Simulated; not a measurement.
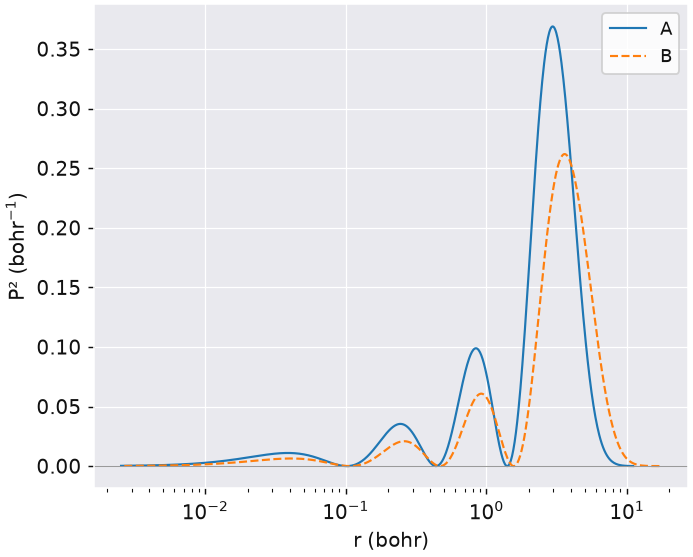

Two nuclei with the same 19 electrons, [Ar] 4s1 (high spin), were computed: Ca⁺; K. Computed with the in-house radial solver: non-relativistic Kohn-Sham, LB94 model potential, spin-polarised, spherical densities, point nucleus.

The plot shows P² of the 4s up orbital in both runs.

Assign A and B.

Answer. A is Ca⁺ (⟨r⟩ = 3.41 bohr, eigenvalue −12.7 eV); B is K (⟨r⟩ = 4.43 bohr, eigenvalue −4.92 eV). The larger nuclear charge pulls the orbital in.

Run times: of two timed runs behind this, the shorter took 5.7 s of wall time and the longer 11 s, on one thread (processor not recorded).
